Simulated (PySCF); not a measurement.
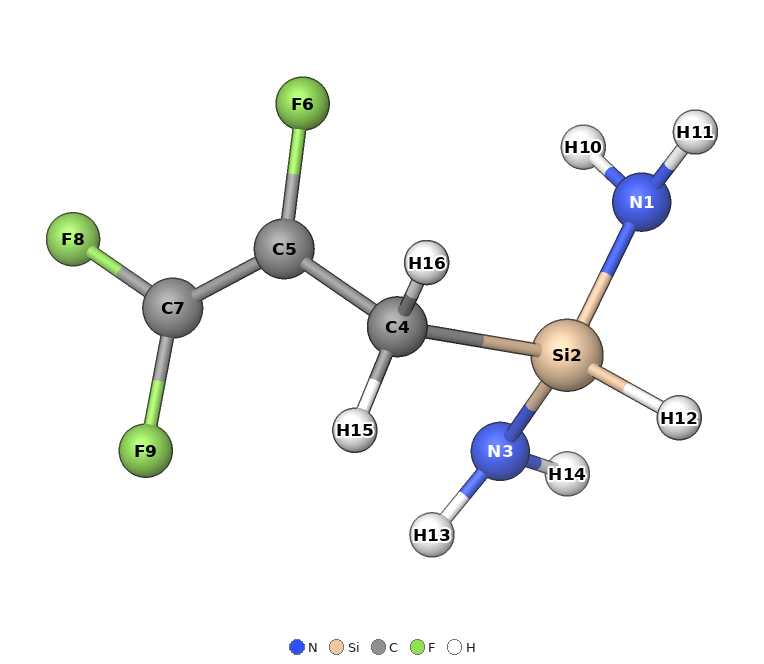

Computed geometry: GFN2-xTB optimisation. No frequency run is at hand to confirm it as a minimum. Electric field gradients from the ground-state density, PBE0/pcSseg-1 (PySCF 2.14.0), non-relativistic apart from any core potentials.

Give the largest field-gradient component, the quadrupole coupling constant and the asymmetry for 14N at N1 (Q = 20.44 mb), 14N at N3 (Q = 20.44 mb).

```
atom  V_zz (a.u.)  e²qQ/h (MHz)     η
  N1       −0.901         −4.33  0.34
  N3       −0.893         −4.29  0.34
```

The geometry is semi-empirical. Around Si such bond lengths and angles can be off by a tenth of an ångström or more and by several degrees, and values that hang on the shape move with them.

Cost: the PBE0/pcSseg-1 NMR shielding run behind this (16 atoms in its input) took 61 s of wall time on one thread of Arm Neoverse N1, with a peak memory of 0.85 GiB. The host was shared with other jobs.
